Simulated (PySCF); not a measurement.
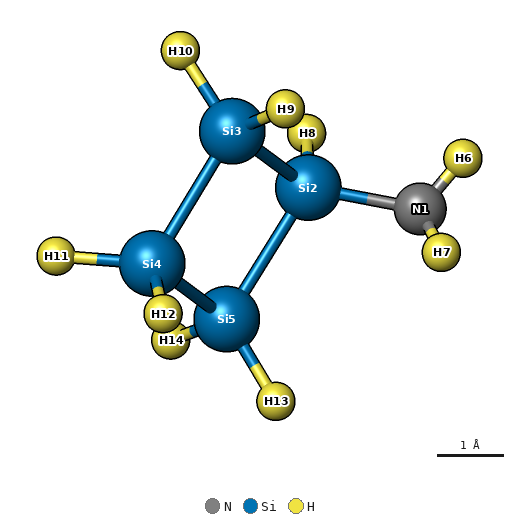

*The structure as given in the input (ball-and-stick view, seen at a tilt; atoms are numbered from 1 in the order of the input).*

Bond lengths as drawn: H–N 1.01 Å, H–Si 1.47 Å, N–Si 1.73 Å and Si–Si 2.35 to 2.37 Å.

Si₄NH₉: excited-state calculation

Si₄NH₉, SMILES N[SiH]1[SiH2][SiH2][SiH2]1, computed with TDA BLYP/6-311G**, vertical, gas phase, core orbitals frozen in the response (PySCF 2.14.0).

Some settings of this run were made unusual or wrong on purpose. The geometry comes from this level: GFN2-xTB.

**Input file**
```
{"job": {"kind": "uv", "xc": "BLYP", "basis": "6-311G**", "nstates": 6, "ntriplets": 2, "tda": true, "scf": {"damp": 2.0, "max_cycle": 54}}, "charge": 0, "multiplicity": 1}
N      2.114925    -1.383889     0.201897
Si     0.880298    -0.589750    -0.722545
Si     0.379702     1.688920    -0.289952
Si    -1.748906     1.048179     0.487509
Si    -1.260901    -1.212065     0.040233
H      3.081557    -1.208000    -0.021208
H      2.011145    -1.438327     1.201871
H      1.322081    -0.920241    -2.087555
H      1.231909     2.389309     0.686724
H      0.403442     2.612610    -1.433237
H     -2.901173     1.621688    -0.221538
H     -2.042283     1.378950     1.889836
H     -1.333614    -2.126588     1.189933
H     -2.138860    -1.861267    -0.944136
```

The first line tells a small driver script what to run in PySCF; the rest is the geometry in Å.

Run as:
```bash
OMP_NUM_THREADS=1 python <driver script> task.json out
```

**Output**
```
final grid: 107048 points
cycle   1  E = -1218.0572700562  dE =  1.122e-01  |g| = 6.182e-01  |ddm| = 2.894e+00
cycle   2  E = -1217.6669010605  dE =  3.904e-01  |g| = 1.345e+00  |ddm| = 2.354e+00
cycle   3  E = -1218.1234062793  dE = -4.565e-01  |g| = 1.788e-01  |ddm| = 2.194e+00
cycle   4  E = -1218.1336179422  dE = -1.021e-02  |g| = 4.883e-02  |ddm| = 3.697e-01
cycle   5  E = -1218.1343399141  dE = -7.220e-04  |g| = 2.524e-02  |ddm| = 1.122e-01
cycle   6  E = -1218.1345453399  dE = -2.054e-04  |g| = 3.640e-03  |ddm| = 3.713e-02
cycle   7  E = -1218.1345489136  dE = -3.574e-06  |g| = 1.099e-03  |ddm| = 6.135e-03
cycle   8  E = -1218.1345493022  dE = -3.886e-07  |g| = 3.025e-04  |ddm| = 1.984e-03
cycle   9  E = -1218.1345493386  dE = -3.645e-08  |g| = 5.963e-05  |ddm| = 5.740e-04
cycle  10  E = -1218.1345493398  dE = -1.151e-09  |g| = 2.562e-05  |ddm| = 1.115e-04
cycle  11  E = -1218.1345493400  dE = -2.024e-10  |g| = 3.874e-06  |ddm| = 3.506e-05
converged SCF energy = -1218.1345493400

Static polarisability (au): isotropic 122.059, principal 93.808 134.522 137.847

Singlet excitations
state   eV       nm        f      main configurations
  1   3.4321    361.2   0.00364   H->L 0.98
  2   4.5228    274.1   0.00126   H-1->L 0.87, H->L+1 0.10
  3   4.6081    269.1   0.04374   H->L+1 0.85, H-1->L 0.10
  4   4.8543    255.4   0.00074   H-2->L 0.97
  5   5.0735    244.4   0.08682   H->L+2 0.83, H-3->L 0.09
  6   5.3027    233.8   0.03508   H-3->L 0.85

Triplet excitations (Tamm-Dancoff, eV): 3.1661 4.2039
```

**What the run reported**

```json
{"quantity": "outcome", "value": "converged"}
{"quantity": "total energy", "value": "−1218.134549 hartree"}
{"quantity": "HOMO", "value": "−5.40 eV"}
{"quantity": "LUMO", "value": "−2.10 eV"}
{"quantity": "dipole moment", "value": "1.49 D"}
{"quantity": "mean polarisability", "value": "122.06 a.u."}
{"quantity": "lowest singlet excitation", "value": "3.43 eV"}
{"quantity": "hardware", "value": "1 CPU thread, shared host"}
{"quantity": "wall time", "value": "59 s"}
{"quantity": "peak memory", "value": "0.81 GiB"}
```

Some settings of this run were drawn to be unusual or wrong. It converged; results that depend on the unusual settings are not reference values.
